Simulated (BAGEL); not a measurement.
# C2H3Ge (SMILES [C]#[C][GeH3]): UHF/3-21G (density fitting with qzvpp-jkfit)

What is the vertical doublet–quartet gap of C2H3Ge at UHF/3-21G (density fitting with qzvpp-jkfit)? 

The calculation is run with BAGEL 1.2.2.

11 further runs of the same task are left out: 7 that didn't finish, 4 set aside as unsound or not needed. Runs told in other sessions of the task aren't counted.

### 1 The system as given

C2H3Ge has 6 atoms, charge 0, and is taken as a doublet. SMILES: `[C]#[C][GeH3]`. The coordinates come from a PBE0-D4/def2-TZVP relaxation.

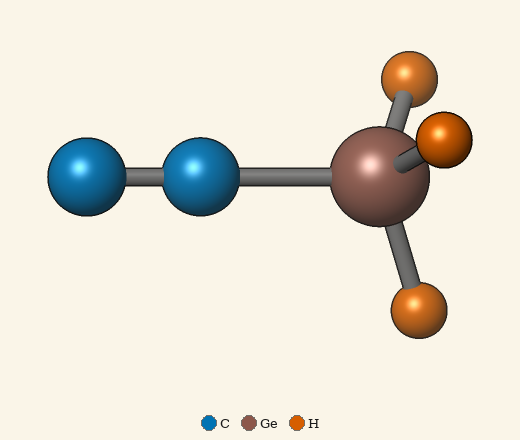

Viewed from a chosen angle; carbon blue, germanium brown, hydrogen orange.

### 2 The energy at UHF/3-21G (density fitting with qzvpp-jkfit)

job.json reads:

```json
{ "bagel": [

{
  "title": "molecule",
  "basis": "3-21g",
  "df_basis": "qzvpp-jkfit",
  "angstrom": true,
  "geometry": [
    { "atom": "C", "xyz": [    1.063000,   -1.993700,    1.127200 ] },
    { "atom": "C", "xyz": [    0.554800,   -1.039400,    0.581600 ] },
    { "atom": "Ge", "xyz": [   -0.244200,    0.461100,   -0.277700 ] },
    { "atom": "H", "xyz": [   -1.482100,   -0.028100,   -1.035900 ] },
    { "atom": "H", "xyz": [    0.783700,    1.059700,   -1.242900 ] },
    { "atom": "H", "xyz": [   -0.633000,    1.476400,    0.801400 ] }
  ]
},
{ "title": "uhf", "nopen": 1 },
{ "title": "print", "file": "orbitals.molden", "orbitals": true }

]}
```

The run is started by

```
$ BAGEL_NUM_THREADS=1 BAGEL job.json > job.out
```

What it wrote:

```text
* using 1 threads per process

  ===============================================================
  ===============================================================

  *** Geometry ***

  { "atom" : "C", "xyz" : [      2.008779,     -3.767547,      2.130099 ] },
  { "atom" : "C", "xyz" : [      1.048420,     -1.964181,      1.099065 ] },
  { "atom" : "Ge", "xyz" : [     -0.461471,      0.871353,     -0.524777 ] },
  { "atom" : "H", "xyz" : [     -2.800763,     -0.053101,     -1.957567 ] },
  { "atom" : "H", "xyz" : [      1.480978,      2.002543,     -2.348741 ] },
  { "atom" : "H", "xyz" : [     -1.196197,      2.789992,      1.514427 ] },

  Number of auxiliary basis functions:      470

  Since a DF basis is specified, we compute 2- and 3-index integrals:
    o Being stored without compression. Storage requirement is 0.008 GB

  Number of basis functions:       46
  Number of electrons      :       47

    * METHOD: MOLECULE                             0.13

  *** Open-shell HF ***

  === Nuclear Repulsion ===
   141.3421998214

      * DIIS with orbital gradients will be used.

  === UHF iteration (3-21g) ===
      0      -2142.13977173          0.02312080           0.05
      1      -2142.20611034          0.00979767           0.05
      2      -2142.22141081          0.00524947           0.05
      3      -2142.22794826          0.00301132           0.05
      4      -2142.23211698          0.00187642           0.05
      5      -2142.23367411          0.00080289           0.05
      6      -2142.23688424          0.00043975           0.05
      7      -2142.23946834          0.00028416           0.05
      8      -2142.24223433          0.00014953           0.05
      9      -2142.24283153          0.00006227           0.05
     10      -2142.24277137          0.00007689           0.05
     11      -2142.24283994          0.00000799           0.05
     12      -2142.24284017          0.00000344           0.05
     13      -2142.24284030          0.00000129           0.05
     14      -2142.24284032          0.00000055           0.05
     15      -2142.24284033          0.00000017           0.05
     16      -2142.24284033          0.00000009           0.05
     17      -2142.24284033          0.00000002           0.05
     18      -2142.24284033          0.00000000           0.05
    * SCF iteration converged.

    * S^2 (UHF) is 1.2038

    * Permanent dipole moment:
           (    0.121003,    -0.227180,     0.130229) a.u.

    * METHOD: UHF                                  1.08

    * METHOD: PRINT                                0.00

  ===============================================================
```

It took 1.4 s on 1 thread of Arm Neoverse V2, shared host.

### 3 The quartet

hf.json reads:

```json
{ "bagel": [

{
  "title": "molecule",
  "basis": "3-21g",
  "df_basis": "qzvpp-jkfit",
  "angstrom": "true",
  "geometry": [
    { "atom": "C", "xyz": [       1.063000,      -1.993700,       1.127200 ] },
    { "atom": "C", "xyz": [       0.554800,      -1.039400,       0.581600 ] },
    { "atom": "Ge", "xyz": [      -0.244200,       0.461100,      -0.277700 ] },
    { "atom": "H", "xyz": [      -1.482100,      -0.028100,      -1.035900 ] },
    { "atom": "H", "xyz": [       0.783700,       1.059700,      -1.242900 ] },
    { "atom": "H", "xyz": [      -0.633000,       1.476400,       0.801400 ] }
  ]
},

{ "title": "uhf", "nopen": 3 },

{ "title": "print", "file": "orbitals.molden", "orbitals": "true" }

]}
```

The run is started by

```
$ BAGEL_NUM_THREADS=1 BAGEL hf.json > hf.out
```

What it wrote:

```text
* using 1 threads per process

  ===============================================================
  ===============================================================

  *** Geometry ***

  { "atom" : "C", "xyz" : [      2.008779,     -3.767547,      2.130099 ] },
  { "atom" : "C", "xyz" : [      1.048420,     -1.964181,      1.099065 ] },
  { "atom" : "Ge", "xyz" : [     -0.461471,      0.871353,     -0.524777 ] },
  { "atom" : "H", "xyz" : [     -2.800763,     -0.053101,     -1.957567 ] },
  { "atom" : "H", "xyz" : [      1.480978,      2.002543,     -2.348741 ] },
  { "atom" : "H", "xyz" : [     -1.196197,      2.789992,      1.514427 ] },

  Number of auxiliary basis functions:      470

  Since a DF basis is specified, we compute 2- and 3-index integrals:
    o Being stored without compression. Storage requirement is 0.008 GB

  Number of basis functions:       46
  Number of electrons      :       47

    * METHOD: MOLECULE                             0.13

  *** Open-shell HF ***

  === Nuclear Repulsion ===
   141.3421998214

      * DIIS with orbital gradients will be used.

  === UHF iteration (3-21g) ===
      0      -2141.88799458          0.03145739           0.05
      1      -2142.01293999          0.01496420           0.05
      2      -2142.05456182          0.00799758           0.05
      3      -2142.06590892          0.00433489           0.05
      4      -2142.07404344          0.00168701           0.05
      5      -2142.07627393          0.00122221           0.05
      6      -2142.07845083          0.00072448           0.05
      7      -2142.07965252          0.00025913           0.05
      8      -2142.07979106          0.00010391           0.05
      9      -2142.07980991          0.00005673           0.05
     10      -2142.07981549          0.00001942           0.05
     11      -2142.07981635          0.00000750           0.05
     12      -2142.07981651          0.00000408           0.05
     13      -2142.07981661          0.00000118           0.05
     14      -2142.07981662          0.00000116           0.05
     15      -2142.07981664          0.00000097           0.05
     16      -2142.07981665          0.00000077           0.05
     17      -2142.07981666          0.00000030           0.05
     18      -2142.07981666          0.00000011           0.05
     19      -2142.07981666          0.00000010           0.05
     20      -2142.07981666          0.00000009           0.05
     21      -2142.07981666          0.00000009           0.05
     22      -2142.07981666          0.00000009           0.05
     23      -2142.07981666          0.00000009           0.05
     24      -2142.07981666          0.00000009           0.05
     25      -2142.07981666          0.00000009           0.05
     26      -2142.07981666          0.00000009           0.05
     27      -2142.07981666          0.00000009           0.05
     28      -2142.07981666          0.00000009           0.05
     29      -2142.07981666          0.00000009           0.05
     30      -2142.07981666          0.00000009           0.05
     31      -2142.07981666          0.00000009           0.05
     32      -2142.07981665          0.00000009           0.05
     33      -2142.07981664          0.00000014           0.05
     34      -2142.07981665          0.00000012           0.05
     35      -2142.07981665          0.00000012           0.05
     36      -2142.07981665          0.00000012           0.05
     37      -2142.07981665          0.00000010           0.05
     38      -2142.07981665          0.00000009           0.05
     39      -2142.07981665          0.00000009           0.05
     40      -2142.07981665          0.00000009           0.05
     41      -2142.07981664          0.00000009           0.05
     42      -2142.07981665          0.00000009           0.05
     43      -2142.07981665          0.00000009           0.05
     44      -2142.07981665          0.00000009           0.05
     45      -2142.07981664          0.00000017           0.05
     46      -2142.07981664          0.00000009           0.05
     47      -2142.07981664          0.00000011           0.05
     48      -2142.07981664          0.00000009           0.05
     49      -2142.07981665          0.00000010           0.05
     50      -2142.07981661          0.00000099           0.05
     51      -2142.07981661          0.00000112           0.05
     52      -2142.07981662          0.00000079           0.05
     53      -2142.07981661          0.00000105           0.05
     54      -2142.07981662          0.00000087           0.05
     55      -2142.07981663          0.00000024           0.05
     56      -2142.07981663          0.00000019           0.05
     57      -2142.07981663          0.00000030           0.05
     58      -2142.07981663          0.00000021           0.05
     59      -2142.07981663          0.00000022           0.05
     60      -2142.07981664          0.00000013           0.05
     61      -2142.07981658          0.00000353           0.05
     62      -2142.07981659          0.00000264           0.05
     63      -2142.07981657          0.00000498           0.05
     64      -2142.07981662          0.00000083           0.05
     65      -2142.07981662          0.00000088           0.05
     66      -2142.07981662          0.00000051           0.05
     67      -2142.07981662          0.00000069           0.05
     68      -2142.07981662          0.00000071           0.05
     69      -2142.07981663          0.00000016           0.05
     70      -2142.07981662          0.00000014           0.05
     71      -2142.07981663          0.00000020           0.05
     72      -2142.07981661          0.00000061           0.05
     73      -2142.07981662          0.00000014           0.05
     74      -2142.07981662          0.00000008           0.05
     75      -2142.07981662          0.00000012           0.05
     76      -2142.07981662          0.00000011           0.05
     77      -2142.07981663          0.00000010           0.05
     78      -2142.07981659          0.00000168           0.05
     79      -2142.07981657          0.00000361           0.05
     80      -2142.07981660          0.00000043           0.05
     81      -2142.07981657          0.00000179           0.05
     82      -2142.07981657          0.00000146           0.05
     83      -2142.07981657          0.00000010           0.05
     84      -2142.07981653          0.00000525           0.05
     85      -2142.07981655          0.00000304           0.05
     86      -2142.07981655          0.00000126           0.05
     87      -2142.07981653          0.00000129           0.05
     88      -2142.07981653          0.00000049           0.05
     89      -2142.07981653          0.00000054           0.05
     90      -2142.07981652          0.00000066           0.05
     91      -2142.07981652          0.00000021           0.05
     92      -2142.07981652          0.00000076           0.05
     93      -2142.07981651          0.00000011           0.05
     94      -2142.07981651          0.00000121           0.05
     95      -2142.07981651          0.00000060           0.05
     96      -2142.07981651          0.00000039           0.05
     97      -2142.07981651          0.00000022           0.05
     98      -2142.07981651          0.00000034           0.05
     99      -2142.07981651          0.00000001           0.05
    * SCF iteration converged.

    * S^2 (UHF) is 3.8795

    * Permanent dipole moment:
           (    0.059584,    -0.113834,     0.051263) a.u.

    * METHOD: UHF                                  5.18

    * METHOD: PRINT                                0.00

  ===============================================================
```

It took 5.7 s on 1 thread of Arm Neoverse V2, shared host.

### 4 What came out

Level: UHF/3-21G (density fitting with qzvpp-jkfit).

| quantity | value |
| --- | --- |
| doublet: total energy | -2142.24284 Eh |
| doublet: dipole moment | 0.73 D |
| doublet: ⟨S²⟩ | 1.204 |
| quartet: total energy | -2142.07982 Eh |
| quartet: dipole moment | 0.35 D |
| quartet: ⟨S²⟩ | 3.880 |
| vertical energy of the quartet above the doublet | 4.436 eV |

At this shape the quartet lies 4.44 eV (102 kcal/mol) above the doublet. ⟨S²⟩ (doublet) is 1.20 where a pure doublet has 0.75: the reference is spin-contaminated. ⟨S²⟩ (quartet) is 3.88 where a pure quartet has 3.75: the reference is spin-contaminated.
